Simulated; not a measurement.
# H7OPSi2: shift of H6 from Si3 to P2, part 2 of 4

How high is the barrier for the shift of H6 from Si3 to P2? Relax the two ends, then run a nudged elastic band between them. SMILES of the start: OP([SiH3])[SiH3].

UKS LDA/cc-pVDZ. Earlier steps stand in the parts before.

### Step 3. Relaxing end B

The second end starts from a geometry with the move made by hand.

File input.yaml:

```yaml
crystal:
  periodic: [false, false, false]
  atoms:
    - { symbol: O, position_ang: [-0.3391, 1.953, -0.1717] }
    - { symbol: P, position_ang: [0.7455, 0.8373, -0.269] }
    - { symbol: Si, position_ang: [0.4113, -0.2303, 1.653] }
    - { symbol: Si, position_ang: [-0.2154, -0.728, -1.4628] }
    - { symbol: H, position_ang: [-0.2493, 2.6859, -0.8849] }
    - { symbol: H, position_ang: [2.04075, 1.26181, 0.05057] }
    - { symbol: H, position_ang: [1.2712, -1.4801, 1.6544] }
    - { symbol: H, position_ang: [-0.9509, -0.5404, 1.869] }
    - { symbol: H, position_ang: [-1.6354, -1.0049, -0.8698] }
    - { symbol: H, position_ang: [-0.4249, -0.2266, -2.8237] }
    - { symbol: H, position_ang: [0.5277, -1.9703, -1.448] }
magnetization:
  spin_polarized: true
basis:
  gaussian: { orbitals: cc-pVDZ }
hamiltonian:
  xc: lda
relax:
  f_tol: 0.02
  max_steps: 50
output:
  orbitals: {}
```

The run is started by

```
$ dft run input.yaml --threads 2 --pin off --max-ram 3072MiB --backend cpu --events-out ev --progress --plain --runs-dir out
```

Standard output:

```text
Warning: RAYON_NUM_THREADS=2 ignored (pool sized by the plan → 2); use --threads N
The last accepted step is kept in <dir> (removed where the run ends without a failure and the disk answers)
Engine: dft, x86_64-unknown-linux-gnu
Functional definition: SPW92
  exchange = slater_x
  correlation = pw_c
1279 factors; their error is unknown
mean field evaluation 1: about -27082.2377 eV, gradient 3.4e1 eV
mean field evaluation 2: about -27047.7554 eV, gradient 8.3e1 eV
mean field evaluation 4: about -27086.9937 eV, gradient 9.5e0 eV
mean field evaluation 8: about -27087.7680 eV, gradient 3.2e-1 eV
mean field evaluation 16: about -27087.7329 eV, gradient 2.9e-4 eV
mean field evaluation 32: about -27087.2038 eV, gradient 2.2e0 eV
mean field -27087.73286195 eV, -995.4558219519 hartree, gradient 1.9e-5 eV, S^2 0.000000; 2 other end points of the search recorded, 0 dependent functions left out
the calculation of the forces begins
reference -27087.73290184 eV, -995.4558234178 hartree; 29, 29 occupied and 74, 74 virtual orbitals, 1279 factors
relax step   1: F+E_penalty+E_count = -27087.73286195 eV  Δ(F+E_penalty+E_count) = +0.000e0 eV  max|allowed force component| = 4.617e0 eV/Å  Δτ_max = 0.0000 Å  (67 SCF iters, accepted)
these checks for a lower state are left out or cut short: starts, cluster_reference, orbital_swaps, neighbouring_geometries, increment
1279 factors; their error is unknown
mean field -27088.96238997 eV, -995.5010062733 hartree, gradient 1.0e-5 eV, S^2 0.000000; 0 other end points of the search recorded, 0 dependent functions left out
the calculation of the forces begins
reference -27088.96242998 eV, -995.5010077435 hartree; 29, 29 occupied and 74, 74 virtual orbitals, 1279 factors
relax step   2: F+E_penalty+E_count = -27088.96238997 eV  Δ(F+E_penalty+E_count) = -1.230e0 eV  max|allowed force component| = 2.266e0 eV/Å  Δτ_max = 0.1994 Å  (35 SCF iters, accepted)
these checks for a lower state are left out or cut short: starts, cluster_reference, orbital_swaps, neighbouring_geometries, increment
1279 factors; their error is unknown
mean field -27089.57784498 eV, -995.5236238276 hartree, gradient 5.8e-5 eV, S^2 0.000000; 0 other end points of the search recorded, 0 dependent functions left out
the calculation of the forces begins
reference -27089.57788533 eV, -995.5236253105 hartree; 29, 29 occupied and 74, 74 virtual orbitals, 1279 factors
relax step   3: F+E_penalty+E_count = -27089.57784498 eV  Δ(F+E_penalty+E_count) = -6.155e-1 eV  max|allowed force component| = 5.908e-1 eV/Å  Δτ_max = 0.1958 Å  (31 SCF iters, accepted)
these checks for a lower state are left out or cut short: starts, cluster_reference, orbital_swaps, neighbouring_geometries, increment
1279 factors; their error is unknown
mean field -27089.76459755 eV, -995.5304868582 hartree, gradient 6.4e-6 eV, S^2 0.000000; 0 other end points of the search recorded, 0 dependent functions left out
the calculation of the forces begins
reference -27089.76463777 eV, -995.5304883361 hartree; 29, 29 occupied and 74, 74 virtual orbitals, 1279 factors
relax step   4: F+E_penalty+E_count = -27089.76459755 eV  Δ(F+E_penalty+E_count) = -1.868e-1 eV  max|allowed force component| = 1.161e0 eV/Å  Δτ_max = 0.2000 Å  (30 SCF iters, accepted)
these checks for a lower state are left out or cut short: starts, cluster_reference, orbital_swaps, neighbouring_geometries, increment
1279 factors; their error is unknown
mean field -27089.81519258 eV, -995.5323461911 hartree, gradient 6.0e-5 eV, S^2 0.000000; 0 other end points of the search recorded, 0 dependent functions left out
the calculation of the forces begins
reference -27089.81523229 eV, -995.5323476503 hartree; 29, 29 occupied and 74, 74 virtual orbitals, 1279 factors
relax step   5: F+E_penalty+E_count = -27089.81519258 eV  Δ(F+E_penalty+E_count) = -5.060e-2 eV  max|allowed force component| = 1.250e0 eV/Å  Δτ_max = 0.1848 Å  (31 SCF iters, accepted)
these checks for a lower state are left out or cut short: starts, cluster_reference, orbital_swaps, neighbouring_geometries, increment
1279 factors; their error is unknown
mean field evaluation 64: about -27089.8674 eV, gradient 7.2e-5 eV
mean field -27089.86736132 eV, -995.5342633570 hartree, gradient 1.5e-5 eV, S^2 0.000000; 0 other end points of the search recorded, 0 dependent functions left out
the calculation of the forces begins
reference -27089.86740060 eV, -995.5342648003 hartree; 29, 29 occupied and 74, 74 virtual orbitals, 1279 factors
relax step   6: F+E_penalty+E_count = -27089.86736132 eV  Δ(F+E_penalty+E_count) = -5.217e-2 eV  max|allowed force component| = 7.077e-1 eV/Å  Δτ_max = 0.1512 Å  (29 SCF iters, accepted)
these checks for a lower state are left out or cut short: starts, cluster_reference, orbital_swaps, neighbouring_geometries, increment
1279 factors; their error is unknown
mean field -27089.87648272 eV, -995.5345985621 hartree, gradient 9.2e-6 eV, S^2 0.000000; 0 other end points of the search recorded, 0 dependent functions left out
the calculation of the forces begins
reference -27089.87652179 eV, -995.5345999979 hartree; 29, 29 occupied and 74, 74 virtual orbitals, 1279 factors
relax step   7: F+E_penalty+E_count = -27089.87648272 eV  Δ(F+E_penalty+E_count) = -9.121e-3 eV  max|allowed force component| = 2.681e-1 eV/Å  Δτ_max = 0.2000 Å  (29 SCF iters, accepted)
these checks for a lower state are left out or cut short: starts, cluster_reference, orbital_swaps, neighbouring_geometries, increment
1279 factors; their error is unknown
mean field -27089.87651175 eV, -995.5345996289 hartree, gradient 8.3e-6 eV, S^2 0.000000; 0 other end points of the search recorded, 0 dependent functions left out
the calculation of the forces begins
reference -27089.87655046 eV, -995.5346010517 hartree; 29, 29 occupied and 74, 74 virtual orbitals, 1279 factors
relax step   8: F+E_penalty+E_count = -27089.87651175 eV  Δ(F+E_penalty+E_count) = -2.903e-5 eV  max|allowed force component| = 2.573e-1 eV/Å  Δτ_max = 0.2000 Å  (30 SCF iters, accepted)
these checks for a lower state are left out or cut short: starts, cluster_reference, orbital_swaps, neighbouring_geometries, increment
1279 factors; their error is unknown
mean field -27089.89042639 eV, -995.5351109826 hartree, gradient 6.8e-5 eV, S^2 0.000000; 0 other end points of the search recorded, 0 dependent functions left out
the calculation of the forces begins
reference -27089.89046547 eV, -995.5351124186 hartree; 29, 29 occupied and 74, 74 virtual orbitals, 1279 factors
relax step   9: F+E_penalty+E_count = -27089.89042639 eV  Δ(F+E_penalty+E_count) = -1.391e-2 eV  max|allowed force component| = 5.132e-2 eV/Å  Δτ_max = 0.0989 Å  (26 SCF iters, accepted)
these checks for a lower state are left out or cut short: starts, cluster_reference, orbital_swaps, neighbouring_geometries, increment
1279 factors; their error is unknown
mean field -27089.89090068 eV, -995.5351284124 hartree, gradient 5.8e-5 eV, S^2 0.000000; 0 other end points of the search recorded, 0 dependent functions left out
the calculation of the forces begins
reference -27089.89094007 eV, -995.5351298599 hartree; 29, 29 occupied and 74, 74 virtual orbitals, 1279 factors
relax step  10: F+E_penalty+E_count = -27089.89090068 eV  Δ(F+E_penalty+E_count) = -4.743e-4 eV  max|allowed force component| = 4.870e-2 eV/Å  Δτ_max = 0.0532 Å  (27 SCF iters, accepted)
these checks for a lower state are left out or cut short: starts, cluster_reference, orbital_swaps, neighbouring_geometries, increment
1279 factors; their error is unknown
mean field evaluation 96: about -27089.8914 eV, gradient 5.5e-5 eV
mean field -27089.89140108 eV, -995.5351468017 hartree, gradient 5.5e-5 eV, S^2 0.000000; 0 other end points of the search recorded, 0 dependent functions left out
the calculation of the forces begins
reference -27089.89144034 eV, -995.5351482447 hartree; 29, 29 occupied and 74, 74 virtual orbitals, 1279 factors
relax step  11: F+E_penalty+E_count = -27089.89140108 eV  Δ(F+E_penalty+E_count) = -5.004e-4 eV  max|allowed force component| = 1.272e-2 eV/Å  Δτ_max = 0.0180 Å  (28 SCF iters, accepted)
1279 factors; their error is unknown
mean field -27089.89140108 eV, -995.5351468017 hartree, gradient 5.5e-5 eV, S^2 0.000000; 1 other end points of the search recorded, 0 dependent functions left out
the calculation of the forces begins
reference -27089.89144034 eV, -995.5351482447 hartree; 29, 29 occupied and 74, 74 virtual orbitals, 1279 factors
Total energy: -27089.89144034 eV, -995.5351482447 hartree
Atom 0 at    -0.239956     2.137783    -0.129666 Å, force     0.002277     0.003362    -0.011760 eV/Å
Atom 1 at     0.520256     0.671031     0.128188 Å, force    -0.003047    -0.002387     0.012723 eV/Å
Atom 2 at     0.410725    -0.050775     2.263038 Å, force     0.003567     0.006528     0.004848 eV/Å
Atom 3 at    -0.301465    -0.669853    -1.503165 Å, force    -0.004316    -0.000449    -0.006016 eV/Å
Atom 4 at    -0.221890     2.387299    -1.079879 Å, force     0.000215    -0.006420     0.006570 eV/Å
Atom 5 at     1.895719     0.872878    -0.272918 Å, force     0.003882     0.004817    -0.000153 eV/Å
Atom 6 at     1.415563    -1.037018     1.578943 Å, force     0.003103    -0.001983    -0.002902 eV/Å
Atom 7 at    -0.812958    -0.889012     1.804068 Å, force    -0.005451    -0.001176    -0.000785 eV/Å
Atom 8 at    -1.734334    -0.916948    -1.109631 Å, force    -0.002048    -0.001886    -0.000374 eV/Å
Atom 9 at    -0.248497    -0.002019    -2.864175 Å, force     0.000606     0.002623     0.001689 eV/Å
Atom 10 at     0.498286    -1.945957    -1.517734 Å, force     0.001212    -0.003030    -0.003839 eV/Å
Dipole moment:     0.062277     0.123968    -0.925009 e Å
```

It took 16 s on 2 threads of Intel Xeon Platinum 8488C (Sapphire Rapids), shared host; peak memory 0.23 GiB.

Step by step:

```
step  energy from step 1 (eV)  largest force component (eV/Å)
   1                   0.0000                          4.6166
   2                  -1.2295                          2.2662
   3                  -1.8450                          0.5908
   4                  -2.0317                          1.1614
   5                  -2.0823                          1.2503
   6                  -2.1345                          0.7077
   7                  -2.1436                          0.2681
   8                  -2.1436                          0.2573
   9                  -2.1576                          0.0513
  10                  -2.1580                          0.0487
  11                  -2.1585                          0.0127
```

Step 1 is the start.

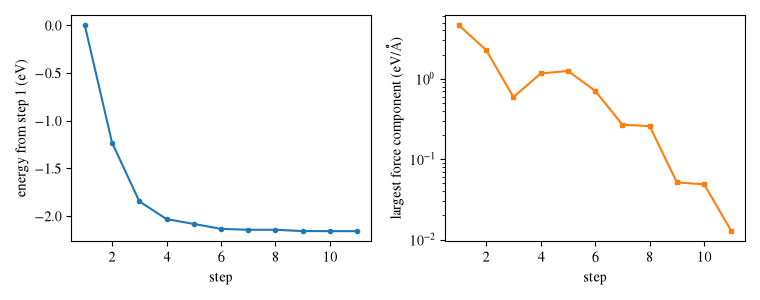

Energy and largest force along the relaxation.

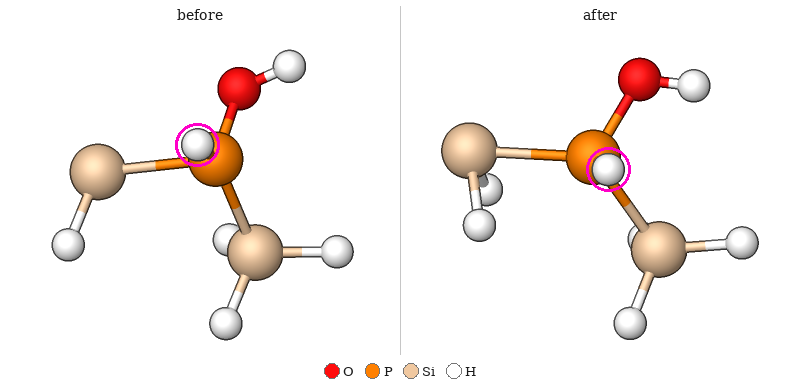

The structure before (left) and after (right), drawn at the same scale.

After: Bond lengths: O1–P2 1.672 Å, P2–Si3 2.256 Å, P2–Si4 2.266 Å, O1–H5 0.983 Å, P2–H6 1.447 Å, Si3–H7 1.565 Å, Si3–H8 1.553 Å, Si4–H9 1.506 Å, Si4–H10 1.517 Å, Si4–H11 1.506 Å. Angles (14 of 16 angles, heavy atoms first): O1–P2–Si3 113.9°, O1–P2–Si4 104.1°, Si3–P2–Si4 118.3°, O1–P2–H6 105.5°, Si3–P2–H6 110.7°, Si4–P2–H6 103.2°, P2–O1–H5 111.3°, P2–Si3–H7 75.9°, P2–Si3–H8 86.1°, P2–Si4–H9 104.7°, P2–Si4–H10 111.9°, P2–Si4–H11 108.4°, H7–Si3–H8 92.1°, H9–Si4–H10 109.9°.

### Step 4. Nudged elastic band

crystal.atoms is end A as relaxed above, and neb.final_atoms is end B, turned to lie on A. With 5 inner images the band has 7 in all. The start path is listed, through a guess of the saddle.

File input.yaml:

```yaml
crystal:
  periodic: [false, false, false]
  atoms:
    - { symbol: O, position_ang: [-0.467298, 1.902777, -0.241343] }
    - { symbol: P, position_ang: [0.84152, 0.785497, -0.339636] }
    - { symbol: Si, position_ang: [0.461759, -0.173018, 1.675833] }
    - { symbol: Si, position_ang: [-0.27961, -0.787782, -1.522792] }
    - { symbol: H, position_ang: [-0.106365, 2.767057, -0.530025] }
    - { symbol: H, position_ang: [0.911956, 0.78295, 2.756581] }
    - { symbol: H, position_ang: [1.270429, -1.447942, 1.77101] }
    - { symbol: H, position_ang: [-1.00647, -0.482144, 1.864341] }
    - { symbol: H, position_ang: [-1.622641, -1.100985, -0.900993] }
    - { symbol: H, position_ang: [-0.49326, -0.256301, -2.92144] }
    - { symbol: H, position_ang: [0.555579, -2.047208, -1.590937] }
magnetization:
  spin_polarized: true
basis:
  gaussian: { orbitals: cc-pVDZ }
hamiltonian:
  xc: lda
neb:
  order_check: false
  images: 5
  f_tol: 0.05
  max_iterations: 60
  final_atoms:
    - { symbol: O, position_ang: [-0.38713165, 2.06924847, 0.1816829] }
    - { symbol: P, position_ang: [0.35030363, 0.59576691, 0.46596038] }
    - { symbol: Si, position_ang: [-0.05728067, -0.2478174, 2.51847737] }
    - { symbol: Si, position_ang: [-0.20436743, -0.65555728, -1.33987343] }
    - { symbol: H, position_ang: [-0.23495273, 2.37286165, -0.74035287] }
    - { symbol: H, position_ang: [1.76615777, 0.83033542, 0.28194577] }
    - { symbol: H, position_ang: [1.05164738, -1.18588648, 1.93481171] }
    - { symbol: H, position_ang: [-1.18795616, -1.06737921, 1.83981237] }
    - { symbol: H, position_ang: [-1.67520217, -0.93528672, -1.17423788] }
    - { symbol: H, position_ang: [0.03555406, 0.08944305, -2.63932265] }
    - { symbol: H, position_ang: [0.60882697, -1.92282742, -1.30830466] }
  initial_path:
    images:
      - { positions_ang: [[-0.467298, 1.902777, -0.241343], [0.84152, 0.785497, -0.339636], [0.461759, -0.173018, 1.675833], [-0.27961, -0.787782, -1.522792], [-0.106365, 2.767057, -0.530025], [0.911956, 0.78295, 2.756581], [1.270429, -1.447942, 1.77101], [-1.00647, -0.482144, 1.864341], [-1.622641, -1.100985, -0.900993], [-0.49326, -0.256301, -2.92144], [0.555579, -2.047208, -1.590937]] }
      - { positions_ang: [[-0.44742903, 1.90733466, -0.15216952], [0.79255805, 0.79552127, -0.23756675], [0.37992529, -0.23056, 1.71784192], [-0.23498886, -0.75800964, -1.47356473], [-0.16035669, 2.73917476, -0.56728833], [1.03792276, 0.82814603, 2.34912786], [1.20967149, -1.49430405, 1.7858669], [-1.05606507, -0.54703902, 1.8727166], [-1.61719303, -1.07233542, -0.90580839], [-0.41168635, -0.21557165, -2.85547564], [0.57324043, -2.00945593, -1.51308092]] }
      - { positions_ang: [[-0.42756006, 1.91189232, -0.06299604], [0.7435961, 0.80554553, -0.1354975], [0.29809158, -0.288102, 1.75985083], [-0.19036772, -0.72823728, -1.42433746], [-0.21434838, 2.71129251, -0.60455166], [1.16388952, 0.87334205, 1.94167472], [1.14891399, -1.54066609, 1.80072381], [-1.10566014, -0.61193405, 1.8810922], [-1.61174505, -1.04368584, -0.91062377], [-0.3301127, -0.17484231, -2.78951128], [0.59090187, -1.97170385, -1.43522485]] }
      - { positions_ang: [[-0.40769109, 1.91644998, 0.02617744], [0.69463415, 0.8155698, -0.03342825], [0.21625787, -0.345644, 1.80185975], [-0.14574658, -0.69846492, -1.37511019], [-0.26834007, 2.68341027, -0.64181499], [1.28985629, 0.91853808, 1.53422158], [1.08815648, -1.58702814, 1.81558071], [-1.15525521, -0.67682907, 1.8894678], [-1.60629708, -1.01503626, -0.91543916], [-0.24853905, -0.13411296, -2.72354692], [0.6085633, -1.93395178, -1.35736877]] }
      - { positions_ang: [[-0.40083794, 1.96738281, 0.0780126], [0.57985731, 0.74230217, 0.13303462], [0.12507836, -0.31303514, 2.04073229], [-0.16528687, -0.68416237, -1.3633646], [-0.25721096, 2.57989407, -0.67466095], [1.44862345, 0.88913719, 1.11679631], [1.07598678, -1.45331425, 1.85532438], [-1.16615553, -0.80701245, 1.87291599], [-1.62926544, -0.98845308, -1.0017054], [-0.15384135, -0.05959429, -2.69547216], [0.60865119, -1.93024366, -1.34101407]] }
      - { positions_ang: [[-0.3939848, 2.01831564, 0.12984775], [0.46508047, 0.66903454, 0.2994975], [0.03389884, -0.28042627, 2.27960483], [-0.18482715, -0.66985982, -1.35161902], [-0.24608184, 2.47637786, -0.70750691], [1.60739061, 0.85973631, 0.69937104], [1.06381708, -1.31960036, 1.89506804], [-1.17705585, -0.93719583, 1.85636418], [-1.6522338, -0.9618699, -1.08797164], [-0.05914365, 0.01492438, -2.6673974], [0.60873908, -1.92653554, -1.32465936]] }
      - { positions_ang: [[-0.38713165, 2.06924847, 0.1816829], [0.35030363, 0.59576691, 0.46596038], [-0.05728067, -0.2478174, 2.51847737], [-0.20436743, -0.65555728, -1.33987343], [-0.23495273, 2.37286165, -0.74035287], [1.76615777, 0.83033542, 0.28194577], [1.05164738, -1.18588648, 1.93481171], [-1.18795616, -1.06737921, 1.83981237], [-1.67520217, -0.93528672, -1.17423788], [0.03555406, 0.08944305, -2.63932265], [0.60882697, -1.92282742, -1.30830466]] }
```

The run is started by

```
$ dft run input.yaml --threads 2 --pin off --max-ram 3072MiB --backend cpu --events-out ev --progress --plain --runs-dir out
```

Standard output, cut to the lines that bear on the results:

```text
Warning: RAYON_NUM_THREADS=2 ignored (pool sized by the plan → 2); use --threads N
[...]
[... 1 set-up line as earlier in the session ...]
[...]
1279 factors; their error is unknown
[...]
mean field -27090.88977137 eV, -995.5718362332 hartree, gradient 3.4e-5 eV, S^2 0.000000; 0 other end points of the search recorded, 0 dependent functions left out
[...]
reference -27090.88981378 eV, -995.5718377918 hartree; 29, 29 occupied and 74, 74 virtual orbitals, 1279 factors
[...]
Atom 7 at    -1.012241    -0.746677     2.966081 Å, force     0.002490     0.000168     0.000372 eV/Å
Atom 8 at    -1.779131    -0.895311    -1.802235 Å, force     0.000422     0.001601     0.001953 eV/Å
Atom 9 at     0.131344     0.223166    -2.904502 Å, force    -0.001059    -0.005123     0.005322 eV/Å
Atom 10 at     0.425780    -2.033346    -1.931474 Å, force    -0.002322    -0.002484    -0.000822 eV/Å
Dipole moment:     0.141537     0.109748    -0.429360 e Å
this run last wrote the band of iteration 13 to <dir>
```

It took 85 s on 2 threads of Intel Xeon Platinum 8488C (Sapphire Rapids), shared host; peak memory 0.19 GiB.

(Part 2 of 4 ends here.)
